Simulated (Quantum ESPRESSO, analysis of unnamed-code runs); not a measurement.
# BN (F-43m):V_B-H1 (−2), modes by finite differences (Quantum ESPRESSO)

Aim: the highest vibrational modes at V_B-H1 in BN (F-43m), charge −2, from forces under small displacements. Model: a cell of 64 host atoms with 1 B taken out and 1 H put in.

Main program and level: Quantum ESPRESSO 7.5; Quantum ESPRESSO plane-wave DFT, LDA, GBRV 1.5 LDA potentials; relaxation and finite-displacement force constants of a defect supercell.

## 1. The structure

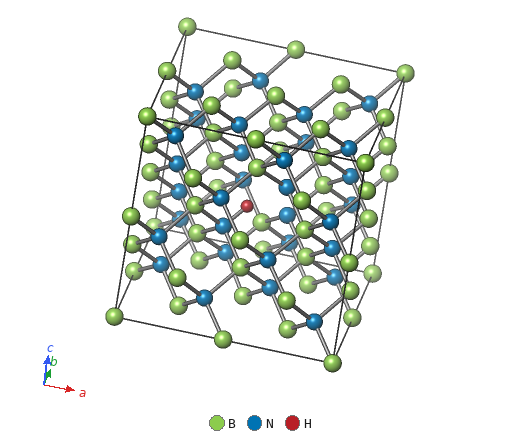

The starting structure, seen from a free direction (boron green, nitrogen blue, hydrogen red). Bonds to atoms that aren't drawn are left out. Some periodic images of atoms are drawn too.

The cell holds 64 atoms: 31 B, 32 N and 1 H. Its edges and angles: a = 7.169 Å, b = 7.169 Å, c = 7.169 Å, α = 90.0°, β = 90.0°, γ = 90.0°. It derives from BN. Nearest the centre at fractional (0.500, 0.500, 0.500): H64 at 0.55 Å, N53 at 1.53 Å, N31 at 1.56 Å, N46 at 1.56 Å, N8 at 1.57 Å, B59 at 2.51 Å, B50 at 2.52 Å, B42 at 2.53 Å. The cell carries charge −2.

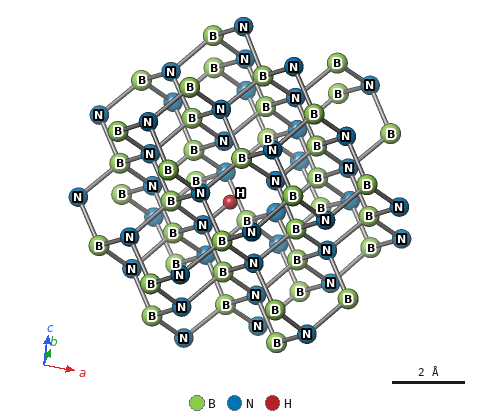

The atoms within 5 Å of the centre.

The host's cell was relaxed beforehand at this level; the supercell's shortest repeat is 7.2 Å, and it is sampled at the zone centre.

## 2. Relaxation

Harmonic modes want a structure without forces; the start is slightly displaced and has no symmetry.

Contents of pw.in:

```
&CONTROL
  calculation = 'relax'
  prefix = 'pwscf'
  outdir = './tmp'
  pseudo_dir = './pseudo'
  tprnfor = .true.
  disk_io = 'low'
  nstep = 90
  forc_conv_thr = 0.00047
  etot_conv_thr = 0.0001
/
&SYSTEM
  ibrav = 0
  nat = 64
  ntyp = 3
  ecutwfc = 45
  ecutrho = 360
  nbnd = 136
  occupations = 'smearing'
  smearing = 'fd'
  degauss = 0.00073499
  tot_charge = -2
  nosym = .true.
/
&ELECTRONS
  conv_thr = 6d-08
  electron_maxstep = 100
  mixing_beta = 0.5
/
&IONS
  ion_dynamics = 'bfgs'
/
ATOMIC_SPECIES
B     10.8100 b_lda_v1.4.uspp.F.UPF
N     14.0070 n_lda_v1.2.uspp.F.UPF
H      1.0080 h_lda_v1.4.uspp.F.UPF
CELL_PARAMETERS angstrom
   7.1690686228    0.0000000000    0.0000000000
   0.0000000000    0.0000000000   -7.1690686228
   0.0000000000    7.1690686228    0.0000000000
ATOMIC_POSITIONS crystal
B      0.0000025739    0.0005735847    0.0006250719
B     -0.0018634049    0.2520748439    0.2490486823
B      0.2501258398    0.0010298545    0.2528041618
B      0.2487017667    0.2492532775    0.0010249073
N      0.1252205606    0.1250612042    0.3730531612
N      0.1264547982    0.3759574795    0.1221874703
N      0.3710220298    0.1288535027    0.1223018718
N      0.3745081137    0.3744324276    0.3723480938
B      0.0003279737    0.0052658717    0.4996088803
B     -0.0011271190    0.2497629211    0.7498985204
B      0.2467984633    0.0020473770    0.7490003863
B      0.2483076520    0.2516896226    0.5022197415
N      0.1249319541    0.1262210800    0.8768504284
N      0.1247662836    0.3748665480    0.6252311266
N      0.3724367887    0.1221569039    0.6251593099
N      0.3717628752    0.3747502729    0.8767981053
B     -0.0013421626    0.4984051072    0.0041855155
B     -0.0025092986    0.7487933797    0.2501559119
B      0.2496050070    0.5001391757    0.2514288682
B      0.2513960968    0.7514137030    0.0030098525
N      0.1254250314    0.6247337135    0.3740306114
N      0.1225160068    0.8754105052    0.1237879145
N      0.3768805034    0.6277692463    0.1273961732
N      0.3733373523    0.8791687837    0.3763535303
B     -0.0009691005    0.4973699199    0.4997964444
B      0.0014424549    0.7507711795    0.7493153642
B      0.2494765107    0.5008955660    0.7531877141
B      0.2493646028    0.7502526907    0.5007377299
N      0.1245872179    0.6250241066    0.8726690128
N      0.1240718852    0.8736335286    0.6274399148
N      0.3749494838    0.6257111165    0.6263984683
N      0.3772013871    0.8737793763    0.8749887024
B      0.4972990357    0.0035322666    0.0007253663
B      0.4957414365    0.2518829383    0.2493629363
B      0.7503432513    0.0017402327    0.2546967537
B      0.7486945091    0.2489684574    0.0004297712
N      0.6246309017    0.1235302213    0.3745691274
N      0.6260878142    0.3751656728    0.1228372173
N      0.8750738314    0.1244563329    0.1227936786
N      0.8732048788    0.3745967135    0.3770338766
B      0.5001868579    0.0002481699    0.4987633784
B      0.4958200715    0.2492408223    0.7476327313
B      0.7455463523    0.0036533961    0.7517713776
B      0.7515833406    0.2483700998    0.4982309480
N      0.6252739921    0.1223863786    0.8717844464
N      0.6280165156    0.3755731210    0.6248623149
N      0.8746655068    0.1227014028    0.6229596673
N      0.8738640953    0.3766598315    0.8748928932
B      0.4986900535    0.4973698062   -0.0026734124
B      0.4996775992    0.7499721207    0.2520210191
B      0.7485470842    0.5011721838    0.2493164692
B      0.7500166530    0.7506275328   -0.0007851791
N      0.6221155779    0.6215391790    0.3733118185
N      0.6235955640    0.8742942047    0.1227944964
N      0.8779444666    0.6254362949    0.1219577130
N      0.8736775425    0.8734622967    0.3713153802
B      0.4999509478    0.7515740778    0.7501494793
B      0.7509515549    0.5002989995    0.7488716163
B      0.7476811616    0.7472056373    0.4974555214
N      0.6239389737    0.6250707005    0.8756102892
N      0.6240769822    0.8736816643    0.6239371821
N      0.8743683958    0.6249535053    0.6246831311
N      0.8774616342    0.8741994770    0.8764238481
H      0.4562808272    0.4554732776    0.4545684764
K_POINTS gamma
```

Launch:

```sh
> OMP_NUM_THREADS=1 mpirun -n 4 pw.x -in pw.in > pw.out
```

Output:

```text
[shortened: banners, details of potentials and solvers, and blank lines are left out]
     gamma-point specific algorithms are used
     bravais-lattice index     =            0
     lattice parameter (alat)  =      13.5476  a.u.
     unit-cell volume          =    2486.4791 (a.u.)^3
     number of atoms/cell      =           64
     number of atomic types    =            3
     number of electrons       =       256.00
     number of Kohn-Sham states=          136
     kinetic-energy cutoff     =      45.0000  Ry
     charge density cutoff     =     360.0000  Ry
     scf convergence threshold =      6.0E-08
     mixing beta               =       0.5000
     number of iterations used =            8  plain     mixing
     energy convergence thresh.=      1.0E-04
     force convergence thresh. =      4.7E-04
     Exchange-correlation=  SLA  PZ   NOGX NOGC
                           (   1   1   0   0   0   0   0)
     nstep                     =           90
     crystal axes: (cart. coord. in units of alat)
               a(1) = (   1.000000   0.000000   0.000000 )
               a(2) = (   0.000000   0.000000  -1.000000 )
               a(3) = (   0.000000   1.000000   0.000000 )
     PseudoPot. # 1 for B  read from file:
     b_lda_v1.4.uspp.F.UPF
     Pseudo is Ultrasoft + core correction, Zval =  3.0
     PseudoPot. # 2 for N  read from file:
     n_lda_v1.2.uspp.F.UPF
     Pseudo is Ultrasoft + core correction, Zval =  5.0
     PseudoPot. # 3 for H  read from file:
     h_lda_v1.4.uspp.F.UPF
     Pseudo is Ultrasoft, Zval =  1.0
     atomic species   valence    mass     pseudopotential
     B                 3.00    10.81000     B ( 1.00)
     N                 5.00    14.00700     N ( 1.00)
     H                 1.00     1.00800     H ( 1.00)
     No symmetry found
     site n.     atom                  positions (alat units)
         1        B      tau(   1) = (   0.0000026   0.0006251  -0.0005736  )
         2        B      tau(   2) = (  -0.0018634   0.2490487  -0.2520748  )
         3        B      tau(   3) = (   0.2501258   0.2528042  -0.0010299  )
         4        B      tau(   4) = (   0.2487018   0.0010249  -0.2492533  )
[...]
number of k points=     1  Fermi-Dirac smearing, width (Ry)=  0.0007
                       cart. coord. in units 2pi/alat
        k(    1) = (   0.0000000   0.0000000   0.0000000), wk =   2.0000000
     Dense  grid:   143313 G-vectors     FFT dimensions: (  81,  81,  81)
     Smooth grid:    50657 G-vectors     FFT dimensions: (  60,  60,  60)
     starting charge     253.9924, renormalised to     256.0000
     Self-consistent Calculation
     iteration #  1     ecut=    45.00 Ry     beta= 0.50
     total energy              =    -846.47021521 Ry
     estimated scf accuracy    <       7.44865488 Ry
     iteration #  2     ecut=    45.00 Ry     beta= 0.50
     total energy              =    -847.95022327 Ry
     estimated scf accuracy    <       0.70835438 Ry
     iteration #  3     ecut=    45.00 Ry     beta= 0.50
     total energy              =    -847.96531235 Ry
     estimated scf accuracy    <       0.15766606 Ry
[...]
[... 48 further cycles ...]
[...]
estimated scf accuracy    <       0.00000005 Ry
     iteration #  4     ecut=    45.00 Ry     beta= 0.50
     total energy              =    -848.13686060 Ry
     estimated scf accuracy    <          4.8E-09 Ry
     iteration #  5     ecut=    45.00 Ry     beta= 0.50
     total energy              =    -848.13686060 Ry
     estimated scf accuracy    <          6.2E-10 Ry
     iteration #  6     ecut=    45.00 Ry     beta= 0.50
     End of self-consistent calculation
          k = 0.0000 0.0000 0.0000 (  6399 PWs)   bands (ev):
    -9.2977  -7.3850  -7.3484  -7.3481  -7.2390  -7.2388  -7.0204  -5.6820
    -5.5964  -5.5960  -5.5498  -5.5497  -5.5034  -5.4898  -5.4775  -5.4772
    -5.3961  -5.3959  -5.1743  -4.9089  -4.6201  -4.6200  -4.2151  -3.5085
    -3.5079  -3.4344  -3.1135  -3.0989  -3.0984  -2.9463  -2.5231  -2.5218
[...]
the Fermi energy is    14.7756 ev
!    total energy              =    -848.13686060 Ry
     estimated scf accuracy    <          5.1E-11 Ry
     smearing contrib. (-TS)   =       0.00000000 Ry
     internal energy E=F+TS    =    -848.13686060 Ry
     The total energy is F=E-TS. E is the sum of the following terms:
     one-electron contribution =     145.28088013 Ry
     hartree contribution      =     116.77269335 Ry
     xc contribution           =    -272.91264461 Ry
     ewald contribution        =    -837.27778947 Ry
     convergence has been achieved in   6 iterations
     Forces acting on atoms (cartesian axes, Ry/au):
     atom    1 type  1   force =     0.00006946    0.00013087    0.00000276
     atom    2 type  1   force =    -0.00011894    0.00004854   -0.00004316
     atom    3 type  1   force =     0.00009053    0.00004601    0.00013125
     atom    4 type  1   force =     0.00013324   -0.00017797    0.00000210
[...]
Total force =     0.001694     Total SCF correction =     0.000011
     Energy error            =      7.3E-06 Ry
     Gradient error          =      6.8E-04 Ry/Bohr
     number of scf cycles    =   9
     number of bfgs steps    =   8
     energy             old  =    -848.1368533483 Ry
     energy             new  =    -848.1368605996 Ry
     CASE: energy            _new < energy            _old
     new trust radius        =       0.0018201262 bohr
     new conv_thr            =       0.0000000006 Ry
ATOMIC_POSITIONS (crystal)
B               -0.0006268329        0.0002410735       -0.0000955867
B               -0.0013333245        0.2511194876        0.2508073503
B                0.2502713838       -0.0005018826        0.2507997362
B                0.2502627215        0.2511186214       -0.0008306405
[...]
Self-consistent Calculation
     iteration #  1     ecut=    45.00 Ry     beta= 0.50
     total energy              =    -848.13686411 Ry
     estimated scf accuracy    <       0.00000111 Ry
     iteration #  2     ecut=    45.00 Ry     beta= 0.50
     total energy              =    -848.13686425 Ry
     estimated scf accuracy    <       0.00000017 Ry
     iteration #  3     ecut=    45.00 Ry     beta= 0.50
     total energy              =    -848.13686428 Ry
     estimated scf accuracy    <       0.00000003 Ry
     iteration #  4     ecut=    45.00 Ry     beta= 0.50
     total energy              =    -848.13686421 Ry
     estimated scf accuracy    <          2.0E-09 Ry
     iteration #  5     ecut=    45.00 Ry     beta= 0.50
     End of self-consistent calculation
          k = 0.0000 0.0000 0.0000 (  6399 PWs)   bands (ev):
    -9.2976  -7.3847  -7.3479  -7.3478  -7.2391  -7.2390  -7.0210  -5.6817
    -5.5960  -5.5956  -5.5494  -5.5494  -5.5031  -5.4898  -5.4777  -5.4776
    -5.3963  -5.3960  -5.1745  -4.9092  -4.6202  -4.6201  -4.2152  -3.5084
    -3.5079  -3.4344  -3.1132  -3.0988  -3.0984  -2.9463  -2.5231  -2.5221
[...]
the Fermi energy is    14.7756 ev
!    total energy              =    -848.13686421 Ry
     estimated scf accuracy    <          2.8E-10 Ry
     smearing contrib. (-TS)   =       0.00000000 Ry
     internal energy E=F+TS    =    -848.13686421 Ry
     The total energy is F=E-TS. E is the sum of the following terms:
     one-electron contribution =     145.29068137 Ry
     hartree contribution      =     116.76798856 Ry
     xc contribution           =    -272.91251985 Ry
     ewald contribution        =    -837.28301429 Ry
     convergence has been achieved in   5 iterations
     Forces acting on atoms (cartesian axes, Ry/au):
     atom    1 type  1   force =     0.00007541    0.00010260   -0.00000374
     atom    2 type  1   force =    -0.00014998    0.00005363   -0.00009104
     atom    3 type  1   force =     0.00006968    0.00009072    0.00014618
     atom    4 type  1   force =     0.00013815   -0.00010285   -0.00012272
[...]
Total force =     0.001151     Total SCF correction =     0.000026
     Energy error            =      3.6E-06 Ry
     Gradient error          =      4.6E-04 Ry/Bohr
     bfgs converged in  10 scf cycles and   9 bfgs steps
     (criteria: energy <  1.0E-04 Ry, force <  4.7E-04 Ry/Bohr)
     End of BFGS Geometry Optimization
     Final energy             =    -848.1368642127 Ry
Begin final coordinates
ATOMIC_POSITIONS (crystal)
B               -0.0006268329        0.0002410735       -0.0000955867
B               -0.0013333245        0.2511194876        0.2508073503
B                0.2502713838       -0.0005018826        0.2507997362
B                0.2502627215        0.2511186214       -0.0008306405
[...]
End final coordinates
   JOB DONE.
```

Run time: 63 s. Hardware: 4 MPI ranks of Arm Neoverse V1, shared host; peak memory 0.46 GiB.

Relaxation path:

```tsv
step	energy less that of the first step (eV)
0	0.0000
1	-1.7518
2	-2.0238
3	-2.0690
4	-2.0823
5	-2.0864
6	-2.0874
7	-2.0878
8	-2.0879
9	-2.0879
```

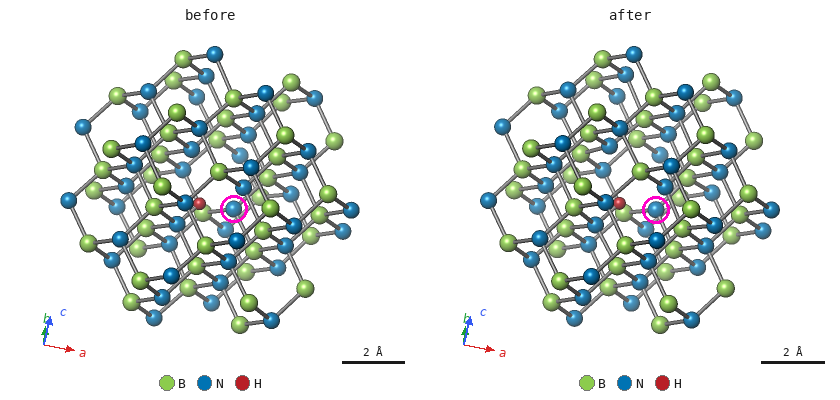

Before and after: the atoms that start within 5 Å of the centre. N53, which moves most, is ringed if it is among them.

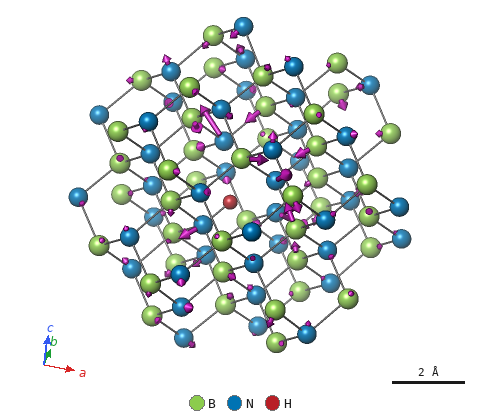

Displacements in the relaxation near the centre, exaggerated; the longest in the cell stands for 0.14 Å.

The atoms that moved most (Å):

```tsv
atom	dx	dy	dz	length
N53	0.083	-0.068	-0.094	0.143
N31	-0.084	0.057	-0.064	0.120
N46	0.041	0.067	0.082	0.114
N8	-0.046	-0.028	0.040	0.067
B44	-0.036	0.044	-0.033	0.066
B42	0.057	-0.004	-0.027	0.064
B57	-0.035	-0.031	0.039	0.061
B58	-0.040	-0.022	0.032	0.056
```

From the first step to the last the energy fell by 2.088 eV, and the largest move was 0.14 Å (N53).

## 3. Displaced atoms

Forces at +u and −u give one row of force constants by a central difference; the threshold is tighter, since small differences of forces are read.

5 atoms, the light atom and those nearest to it (N8, N31, N46, N53 and H64) are moved by ±0.015 Å along x, y and z, one at a time: 30 runs. The first:

Contents of pw.in:

```
&CONTROL
  calculation = 'scf'
  prefix = 'pwscf'
  outdir = './tmp'
  pseudo_dir = './pseudo'
  tprnfor = .true.
  disk_io = 'low'
/
&SYSTEM
  ibrav = 0
  nat = 64
  ntyp = 3
  ecutwfc = 45
  ecutrho = 360
  nbnd = 136
  occupations = 'smearing'
  smearing = 'fd'
  degauss = 0.00073499
  tot_charge = -2
  nosym = .true.
/
&ELECTRONS
  conv_thr = 1d-09
  electron_maxstep = 100
  mixing_beta = 0.5
  startingpot = 'file'
  startingwfc = 'file'
/
ATOMIC_SPECIES
B     10.8100 b_lda_v1.4.uspp.F.UPF
N     14.0070 n_lda_v1.2.uspp.F.UPF
H      1.0080 h_lda_v1.4.uspp.F.UPF
CELL_PARAMETERS angstrom
   7.1690686228    0.0000000000    0.0000000000
   0.0000000000    0.0000000000   -7.1690686228
   0.0000000000    7.1690686228    0.0000000000
ATOMIC_POSITIONS crystal
B     -0.0006268329    0.0002410735   -0.0000955867
B     -0.0013333245    0.2511194876    0.2508073503
[... 5 atom lines left out ...]
N      0.3701818506    0.3688182519    0.3684505683
[... 22 atom lines left out ...]
N      0.3632358913    0.6346540101    0.6343372251
[... 14 atom lines left out ...]
N      0.6337709293    0.3641077896    0.6342761712
[... 6 atom lines left out ...]
N      0.6337514524    0.6345955817    0.3637772965
[... 4 atom lines left out ...]
B      0.7453050702    0.4958971845    0.7458231194
[... 5 atom lines left out ...]
H      0.4553761337    0.4554870501    0.4549797268
K_POINTS gamma
```

Output:

```text
[shortened: banners, details of potentials and solvers, and blank lines are left out]
[banner, memory and clock lines left out]
     gamma-point specific algorithms are used
     bravais-lattice index     =            0
     lattice parameter (alat)  =      13.5476  a.u.
     unit-cell volume          =    2486.4791 (a.u.)^3
     number of atoms/cell      =           64
     number of atomic types    =            3
     number of electrons       =       256.00
     number of Kohn-Sham states=          136
     kinetic-energy cutoff     =      45.0000  Ry
     charge density cutoff     =     360.0000  Ry
     scf convergence threshold =      1.0E-09
     mixing beta               =       0.5000
     number of iterations used =            8  plain     mixing
     Exchange-correlation=  SLA  PZ   NOGX NOGC
                           (   1   1   0   0   0   0   0)
     crystal axes: (cart. coord. in units of alat)
               a(1) = (   1.000000   0.000000   0.000000 )
[...]
The initial density is read from file :
     ./tmp/pwscf.save/charge-density
     Self-consistent Calculation
     iteration #  1     ecut=    45.00 Ry     beta= 0.50
     total energy              =    -848.13318136 Ry
     estimated scf accuracy    <       0.01542960 Ry
     iteration #  2     ecut=    45.00 Ry     beta= 0.50
[...]
total energy              =    -848.13649341 Ry
     estimated scf accuracy    <          1.1E-09 Ry
     iteration #  9     ecut=    45.00 Ry     beta= 0.50
[...]
k = 0.0000 0.0000 0.0000 (  6399 PWs)   bands (ev):
    -9.2977  -7.3828  -7.3483  -7.3481  -7.2397  -7.2382  -7.0226  -5.6791
[...]
the Fermi energy is    14.7753 ev
!    total energy              =    -848.13649341 Ry
     estimated scf accuracy    <          2.3E-10 Ry
[...]
convergence has been achieved in   9 iterations
     Forces acting on atoms (cartesian axes, Ry/au):
     atom    1 type  1   force =    -0.00000372    0.00010954   -0.00001066
[...]
Total force =     0.029001     Total SCF correction =     0.000028
```

The job ended after 7.8 s (4 MPI ranks; peak memory 0.46 GiB; 31 s of CPU time).

Force on H64 when it is itself moved (eV/Å):

```tsv
move	Fx	Fy	Fz
−x	0.1613	0.1165	-0.1129
+x	-0.1785	-0.0905	0.0940
−y	0.0965	0.1799	-0.1129
+y	-0.1105	-0.1575	0.0943
−z	-0.1104	-0.0907	0.1612
+z	0.0965	0.1165	-0.1766
```

The 30 runs took 3.8 min together.

## 4. The modes

The force constants among the moved atoms are symmetrised, corrected on the diagonal by the sum over all atoms, weighted by the masses and diagonalised.

Frequencies (cm⁻¹): 646, 647, 696, 750, 799, 801, 924, 925, 926, 955, 958, 959, 1160, 1165, 2684.

The highest, neighbours within 1.3 cm⁻¹ together:

```tsv
mode (cm⁻¹)	modes	mostly on	share
2684	1	H64	0.93
1165	1	H64	0.76
1160	1	H64	0.75
958	2	3 N atoms	0.99
955	1	3 N atoms	0.99
925	3	3 N atoms	0.99
801	1	N8	0.79
799	1	N8	0.79
```

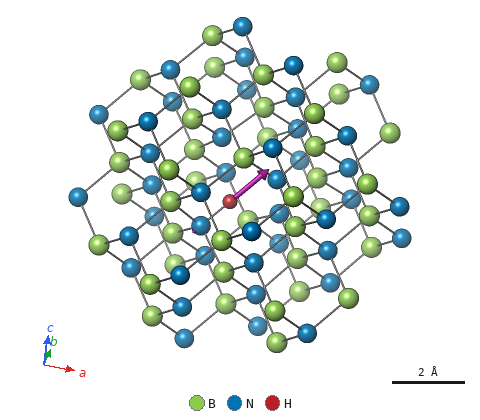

Displacements in the mode at 2684 cm⁻¹; arrows are exaggerated.

With one mass changed (modes that lie mostly on that atom and can be followed):

```tsv
atom	new mass (u)	mode (cm⁻¹)	with the new mass (cm⁻¹)	old over new
H64	2.014	2684	1965	1.366
```

## 5. Summary of results

* atoms displaced: 5
* highest modes: 2684, 1165, 1160, 958 (2 modes) cm⁻¹
* highest mode lies on: H64, share 0.93

**Reading.** The highest mode lies at 2684 cm⁻¹, with a share of 0.93 on H64. In the relaxed cell the nearest neighbours of H64 are N8 at 1.08 Å, N53 at 1.93 Å and N46 at 1.93 Å. A mass of 2.01 u on H64 moves the 2684 cm⁻¹ mode to 1965 cm⁻¹, a ratio of 1.366 against 1.414 for the atom alone on a fixed wall. The host's spectrum isn't part of this session; modes inside it are discrete here only because the other atoms are held. The runs told in this session's steps took 4.9 min of wall time together, on 4 MPI ranks. Limits: harmonic modes at zero temperature, one cell at the zone centre, and LDA's own bond lengths, which move frequencies by a few per cent; hydrogen in a bridge or a short hydrogen bond is strongly anharmonic, and modes on the outer displaced atoms depend on the cut.

[Logs are printed without paths, hosts, clocks, repeated set-up lines and the standing remarks that a program may print on its own settings, such as how far it seeks lower states.]

[Hosts, paths, dates, database ids (printed as entryN), source tags and the programs' standing remarks are cut or masked in the printed files.]
